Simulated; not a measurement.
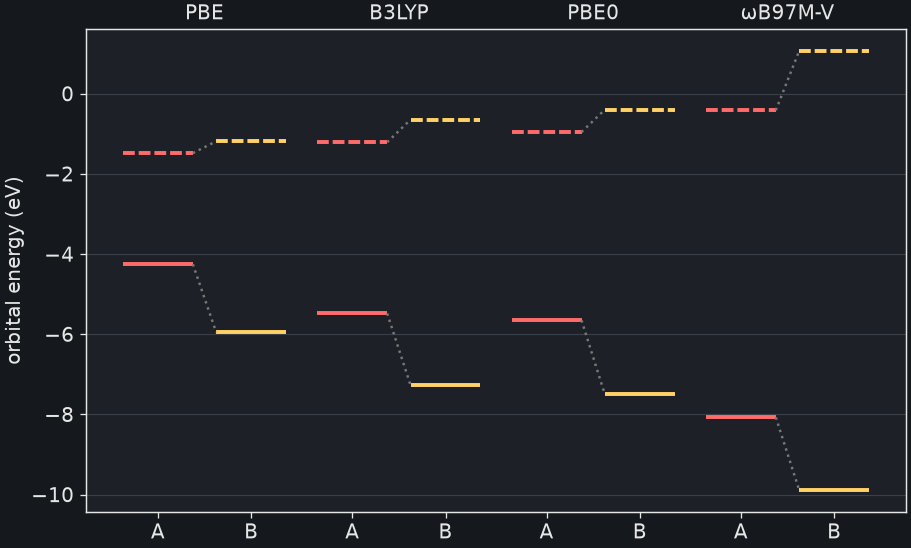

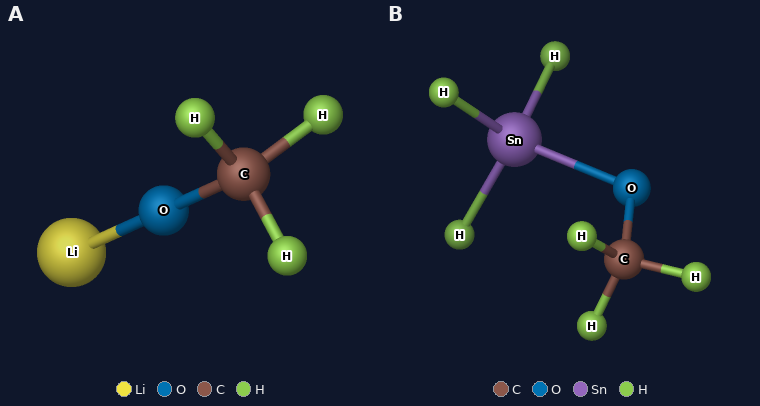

One change: A, CH₃LiO (SMILES [Li][O]C), becomes B, CH₆OSn (SMILES C[O][SnH3]). Li on O is replaced by SnH₃. HOMO (solid) and LUMO (dashed) computed in def2-TZVPP at PBE0-D4/def2-TZVP geometries, both minima by their frequencies, gas phase. Empty levels above zero depend strongly on the basis.

Q: What does the change do to HOMO and LUMO?

A: PBE: the HOMO falls by 1.70 eV, the LUMO rises by 0.29 eV, and the separation goes from 2.77 to 4.76 eV. B3LYP: the HOMO falls by 1.79 eV, the LUMO rises by 0.56 eV, and the separation goes from 4.27 to 6.62 eV. PBE0: the HOMO falls by 1.85 eV, the LUMO rises by 0.56 eV, and the separation goes from 4.70 to 7.10 eV. ωB97M-V: the HOMO falls by 1.81 eV, the LUMO rises by 1.48 eV, and the separation goes from 7.66 to 10.95 eV.

Q: Do the functionals agree on the effect?

A: They agree on the direction for both levels; the HOMO shift lies between −1.85 and −1.70 eV and the LUMO shift between 0.29 and 1.48 eV, while the separations themselves differ by up to 6.2 eV between functionals.

Known limits of this run: core potentials past krypton; spin-orbit coupling is left out, and with Sn it can shift these values.
